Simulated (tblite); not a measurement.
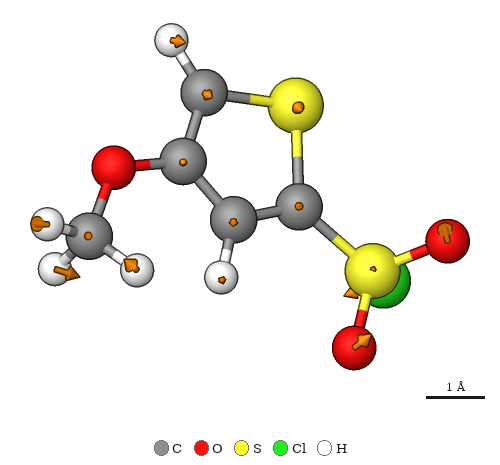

This is a relaxation of C₅H₅ClO₃S₂. The starting structure is drawn; orange arrows show the displacements, at their true length. The two geometries are superimposed by the best rigid fit.

The picture is a ball-and-stick view, seen at a tilt.

All numbers below come from tblite, GFN2-xTB geometry optimisation, gas phase. 

**What happened in the run?**

The Cl atom moves most after the best rigid fit: 0.78 Å. By element the largest moves are Cl 0.78 Å, O 0.71 Å, H 0.60 Å, S 0.29 Å, C 0.23 Å. Among the contacts that change: C–S 1.856 → 1.706 Å, C–S 1.804 → 1.716 Å, O–S 1.499 → 1.424 Å, C–C 1.358 → 1.419 Å. Among the angles between lasting bonds that change: O–S–O 112.3° → 120.2°, S–C–C 106.4° → 114.1°, C–C–C 118.4° → 111.2°. Among other motions, torsion angles change about C–S by about 25°, C–O by about 25°. After 98 geometry steps the energy has fallen by 105.8 kJ/mol.

Timing: the GFN2-xTB geometry optimisation behind this (16 atoms in its input) took 1.1 s of wall time on one thread of Arm Neoverse V1, with a peak memory of 0.18 GiB. The host was shared with other jobs, which can slow a run.
